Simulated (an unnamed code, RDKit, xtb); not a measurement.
# C6H10O2: ranking a sample of isomers, part 2 of 2

Which of a sample of isomers of C6H10O2 is the most stable in the gas at 298.15 K, and what are its properties? The sample is small against all isomers, and the most stable one of this formula need not be in it.

xtb, the unnamed code and PySCF; isolated molecules. The steps go on from the part before.

### Step 9. Last filter: a higher level

Single points at CCSD(T)/def2-SVP + MP2/def2-TZVPP - MP2/def2-SVP on the refined geometries decide the order.

c097a, CCSD(T)/def2-SVP:

input.yaml

```yaml
crystal:
  periodic: [false, false, false]
  atoms:
    - {symbol: C, position_ang: [-0.999977, 2.430421, -0.608978]}
    - {symbol: C, position_ang: [-0.916818, 1.419601, -1.744977]}
    - {symbol: C, position_ang: [-0.278424, 0.096735, -1.295369]}
    - {symbol: C, position_ang: [1.068759, 0.314704, -0.599087]}
    - {symbol: C, position_ang: [0.909538, 1.267123, 0.590346]}
    - {symbol: C, position_ang: [0.292840, 2.611392, 0.175255]}
    - {symbol: O, position_ang: [-2.009982, 3.046168, -0.354893]}
    - {symbol: O, position_ang: [1.678231, -0.904328, -0.226432]}
    - {symbol: H, position_ang: [-0.290831, 1.872517, -2.536431]}
    - {symbol: H, position_ang: [-1.924467, 1.277302, -2.159583]}
    - {symbol: H, position_ang: [-0.142218, -0.582482, -2.150893]}
    - {symbol: H, position_ang: [-0.956586, -0.414676, -0.586574]}
    - {symbol: H, position_ang: [1.766297, 0.773547, -1.323316]}
    - {symbol: H, position_ang: [1.098038, -1.342963, 0.411293]}
    - {symbol: H, position_ang: [0.256738, 0.780667, 1.339378]}
    - {symbol: H, position_ang: [1.887993, 1.417714, 1.071760]}
    - {symbol: H, position_ang: [0.089546, 3.261540, 1.037510]}
    - {symbol: H, position_ang: [1.000828, 3.145147, -0.485994]}
basis:
  gaussian:
    orbitals: def2-SVP
correlation:
  method: ccsd_t
  frozen_orbitals: {H: 0, O: 1, C: 1}
```

Run with:

```
dft run input.yaml --threads 4 --pin off --max-ram 8700MiB --events-out events.jsonl --progress --plain --runs-dir runs
```

Standard output (excerpt; [...] marks lines left out):

```text
Warning: RAYON_NUM_THREADS=4 ignored (pool sized by the plan → 4); use --threads N
Functional definition: HF
  name "HF"
[...]
1657 factors; integrals over basis functions are off by at most 1.0e-3 eV
[...]
mean field -10407.56994277 eV, -382.4711408925 hartree, gradient 1.7e-6 eV, S^2 0.000000; 0 other end points of the search recorded, 0 dependent functions left out
8 core orbitals not correlated: weight in the atoms' cores, before any rotation towards them, 1.000 or more for the frozen orbitals, at most 0.000 for the correlated occupied ones
reference -10407.56994277 eV, -382.4711408925 hartree; 23, 23 occupied and 131, 131 virtual orbitals, 1657 factors
second order -32.39925476 eV of doubles, -0.00000000 eV of singles
cycle   1  -33.20166654 eV  change   -8.0e-1 eV  update   1.3e-1
[...]
cycle   9  -34.23100484 eV  change   -2.1e-5 eV  update   2.9e-5
perturbative correction -1.10270647 eV, -0.0405237152 hartree
Total energy: -10442.90365408 eV, -383.7696308331 hartree
```

It took 75 s on 4 threads of Arm Neoverse V1, shared host; peak memory 1.9 GiB.

### Step 10. c097a at MP2/def2-TZVPP

input.yaml: that of step 9 with these lines changed.

```diff
@@ -23,5 +23,5 @@
   gaussian:
-    orbitals: def2-SVP
+    orbitals: def2-TZVPP
 correlation:
-  method: ccsd_t
+  method: mp2
   frozen_orbitals: {H: 0, O: 1, C: 1}
```

Run with:

```
dft run input.yaml --threads 4 --pin off --max-ram 8700MiB --events-out events.jsonl --progress --plain --runs-dir runs
```

Standard output:

```text
Warning: RAYON_NUM_THREADS=4 ignored (pool sized by the plan → 4); use --threads N
[... 2 set-up lines as earlier in the session ...]
  exchange = exact_x
  correlation = 0
2339 factors; integrals over basis functions are off by at most 9.0e-4 eV
mean field evaluation 1: about -10412.6404 eV, gradient 5.2e1 eV
mean field evaluation 2: about -10413.0415 eV, gradient 5.2e1 eV
mean field evaluation 4: about -10419.3554 eV, gradient 7.0e0 eV
mean field evaluation 8: about -10419.5048 eV, gradient 5.5e-1 eV
mean field evaluation 16: about -10419.5070 eV, gradient 2.3e-6 eV
mean field -10419.50701399 eV, -382.9098201687 hartree, gradient 2.3e-6 eV, S^2 0.000000; 0 other end points of the search recorded, 0 dependent functions left out
8 core orbitals not correlated: weight in the atoms' cores, before any rotation towards them, 1.000 or more for the frozen orbitals, at most 0.000 for the correlated occupied ones
reference -10419.50701399 eV, -382.9098201687 hartree; 23, 23 occupied and 357, 357 virtual orbitals, 2339 factors
second order -39.98696118 eV of doubles, -0.00000000 eV of singles
Total energy: -10459.49397517 eV, -384.3793138880 hartree
```

Run time: 16 s. Hardware: 4 threads of Arm Neoverse V1, shared host; peak memory 1.8 GiB.

### Step 11. c848b at CCSD(T)/def2-SVP

input.yaml

```yaml
crystal:
  periodic: [false, false, false]
  atoms:
    - symbol: C
      position_ang: [-1.513730, -2.176121, -4.401961]
    - symbol: C
      position_ang: [-0.623040, -2.291673, -3.209971]
    - symbol: C
      position_ang: [-0.009097, -1.271601, -2.593434]
    - symbol: C
      position_ang: [0.854306, -1.508363, -1.413003]
    - symbol: C
      position_ang: [2.235741, -0.423213, 0.186616]
    - symbol: C
      position_ang: [3.657166, -0.779292, -0.214666]
    - symbol: O
      position_ang: [1.081854, -2.586220, -0.909120]
    - symbol: O
      position_ang: [1.366821, -0.346874, -0.953891]
    - symbol: H
      position_ang: [-1.621665, -1.135032, -4.740558]
    - symbol: H
      position_ang: [-1.122571, -2.778643, -5.240385]
    - symbol: H
      position_ang: [-2.517626, -2.577636, -4.178358]
    - symbol: H
      position_ang: [-0.451973, -3.293786, -2.797945]
    - symbol: H
      position_ang: [-0.116894, -0.236925, -2.929790]
    - symbol: H
      position_ang: [2.187246, 0.575823, 0.643308]
    - symbol: H
      position_ang: [1.833259, -1.163286, 0.894370]
    - symbol: H
      position_ang: [3.694937, -1.792194, -0.640793]
    - symbol: H
      position_ang: [4.315937, -0.751996, 0.667966]
    - symbol: H
      position_ang: [4.044529, -0.065057, -0.957774]
basis:
  gaussian:
    orbitals: def2-SVP
correlation:
  method: ccsd_t
  frozen_orbitals: {H: 0, O: 1, C: 1}
```

Run with:

```
dft run input.yaml --threads 4 --pin off --max-ram 8700MiB --events-out events.jsonl --progress --plain --runs-dir runs
```

Standard output (excerpt; [...] marks lines left out):

```text
Warning: RAYON_NUM_THREADS=4 ignored (pool sized by the plan → 4); use --threads N
[... 2 set-up lines as earlier in the session ...]
[...]
1656 factors; integrals over basis functions are off by at most 1.5e-3 eV
[...]
mean field -10407.62746105 eV, -382.4732546504 hartree, gradient 9.1e-7 eV, S^2 0.000000; 0 other end points of the search recorded, 0 dependent functions left out
8 core orbitals not correlated: weight in the atoms' cores, before any rotation towards them, 1.000 or more for the frozen orbitals, at most 0.000 for the correlated occupied ones
reference -10407.62746105 eV, -382.4732546504 hartree; 23, 23 occupied and 131, 131 virtual orbitals, 1656 factors
second order -32.08591959 eV of doubles, -0.00000000 eV of singles
cycle   1  -32.84329755 eV  change   -7.6e-1 eV  update   1.4e-1
[...]
cycle  10  -33.97278039 eV  change   -1.3e-5 eV  update   1.7e-5
perturbative correction -1.14141735 eV, -0.0419463140 hartree
Total energy: -10442.74165880 eV, -383.7636776162 hartree
```

Run time: 78 s. Hardware: 4 threads of Arm Neoverse V1, shared host; peak memory 1.9 GiB.

### Step 12. The ranking

Energies in kcal/mol from c097a; G adds the thermal terms to the CCSD(T)/def2-SVP + MP2/def2-TZVPP - MP2/def2-SVP energy. The columns left of the relaxed level are at the tight-binding geometries.

| label | SMILES | spin | GFN2-xTB | HF/STO-3G | r2SCAN-D4/def2-SVP | B3LYP-D3(BJ)/def2-SVP | HF/def2-SVP | MP2/def2-SVP | CCSD(T)/def2-SVP + MP2/def2-TZVPP - MP2/def2-SVP | G | share at equilibrium | T1 |
| --- | --- | --- | --- | --- | --- | --- | --- | --- | --- | --- | --- | --- |
| c097a | O=C1CCC(O)CC1 | singlet | 0.0 | 0.0 | 0.0 | 0.0 | 0.0 | 0.0 | 0.0 | 0.0 | 87.8 % | 0.012 |
| c848b | C/C=C/C(=O)OCC | singlet | 9.1 | 27.7 | 2.1 | 1.1 | -1.3 | 5.9 | 5.6 | 1.2 | 12.0 % | 0.014 |
| c267b | CC[C@]1(C)COC1=O | singlet | 2.9 | 5.1 | 3.6 | 4.9 | 7.6 | 4.3 | 5.7 | 4.3 | 0.1 % | 0.013 |
| c894b | CC(=O)CCCC=O | singlet | 19.8 | 30.7 | 8.4 | 5.7 | 4.6 | 7.0 | 8.5 | 4.4 | 0.1 % | 0.014 |
| c941a | C=C[C@H](CC)OC=O | singlet | 19.9 | 41.2 | 14.7 | 12.0 | 10.8 | 14.2 | 13.5 | 9.3 | < 0.1 % | 0.013 |
| c796b | COC(=O)C1CCC1 | singlet | 3.6 | 12.7 | 11.9 | 11.9 | 11.0 | 12.9 | 14.7 | 12.1 | < 0.1 % | 0.013 |
| c198b | CC1=CO[C@H](CO)C1 | singlet | 12.2 | 16.0 | 21.3 | 21.0 | 21.9 | 23.5 | 20.3 | 18.2 | < 0.1 % | 0.011 |

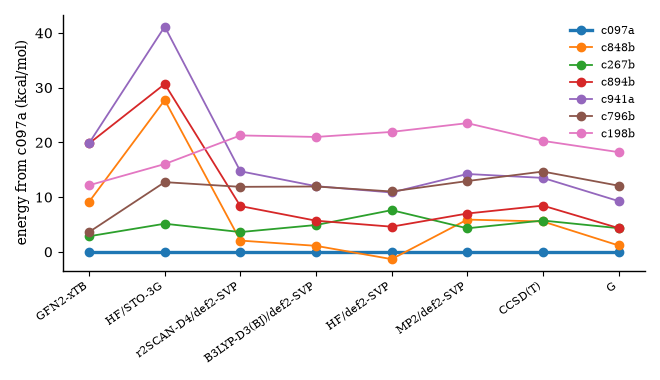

The finalists at each level, measured from c097a.

Lowest found: c097a, `O=C1CCC(O)CC1`, a singlet. Some bond lengths: C1–C2 1.523 Å, C2–C3 1.536 Å, C3–C4 1.532 Å, C4–C5 1.532 Å, C1–C6 1.523 Å, C5–C6 1.536 Å, C1–O7 1.210 Å, C4–O8 1.413 Å, C2–H9 1.106 Å, C2–H10 1.099 Å, C3–H11 1.101 Å, C3–H12 1.106 Å, C4–H13 1.105 Å, O8–H14 0.967 Å, C5–H15 1.106 Å, C5–H16 1.101 Å. Some angles: C1–C2–C3 112.1°, C2–C1–C6 114.6°, C2–C1–O7 122.7°, C6–C1–O7 122.7°, C2–C3–C4 112.1°, C3–C4–C5 110.5°, C3–C4–O8 112.1°, C5–C4–O8 112.1°, C4–C5–C6 112.1°, C1–C6–C5 112.1°.

```xyz
18

C    -1.0000    2.4304   -0.6090
C    -0.9168    1.4196   -1.7450
C    -0.2784    0.0967   -1.2954
C     1.0688    0.3147   -0.5991
C     0.9095    1.2671    0.5903
C     0.2928    2.6114    0.1753
O    -2.0100    3.0462   -0.3549
O     1.6782   -0.9043   -0.2264
H    -0.2908    1.8725   -2.5364
H    -1.9245    1.2773   -2.1596
H    -0.1422   -0.5825   -2.1509
H    -0.9566   -0.4147   -0.5866
H     1.7663    0.7735   -1.3233
H     1.0980   -1.3430    0.4113
H     0.2567    0.7807    1.3394
H     1.8880    1.4177    1.0718
H     0.0895    3.2615    1.0375
H     1.0008    3.1451   -0.4860
```

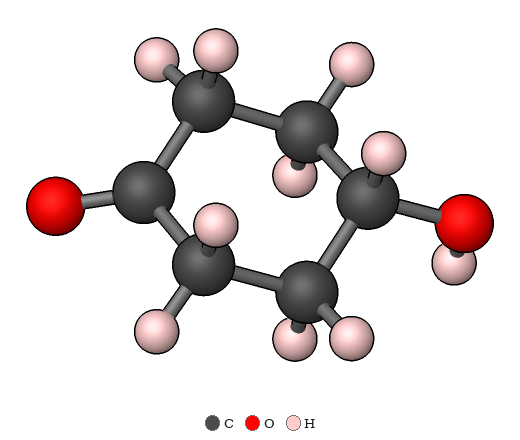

The lowest structure found, seen from a chosen angle (carbon dark grey, oxygen red, hydrogen pink).

### Step 13. Outcome

What follows sums up all 2 parts.

```
                                 quantity                                                                     value
                   lowest structure found                                                    O=C1CCC(O)CC1, singlet
                            next finalist                         C/C=C/C(=O)OCC, singlet, 1.2 kcal/mol higher in G
share at equilibrium, among the finalists                                                                    87.8 %
                                   funnel  44 starts, 43 minima at GFN2-xTB, 18 screening runs, 7 relaxed, 7 ranked
```

In words: The lowest structure found is `O=C1CCC(O)CC1`. Its margin of 1.2 kcal/mol is inside the likely error of CCSD(T)/def2-SVP + MP2/def2-TZVPP - MP2/def2-SVP with harmonic terms (about 1.5 kcal/mol), so the order of the first two is not settled. GFN2-xTB, HF/STO-3G, r2SCAN-D4/def2-SVP, B3LYP-D3(BJ)/def2-SVP and MP2/def2-SVP already put its bonding pattern lowest among the structures in one piece; HF/def2-SVP favours the singlet C/C=C/C(=O)OCC. 27 minima inside the window were never screened. Lowest found is not proven lowest: the search is finite, and each finalist counts with one conformer. Only 14 drawn patterns were tried, so whole families of isomers are missing, and the result ranks this sample alone. The lowest isomer need not be the one that is made and kept in a bottle, which depends on barriers.
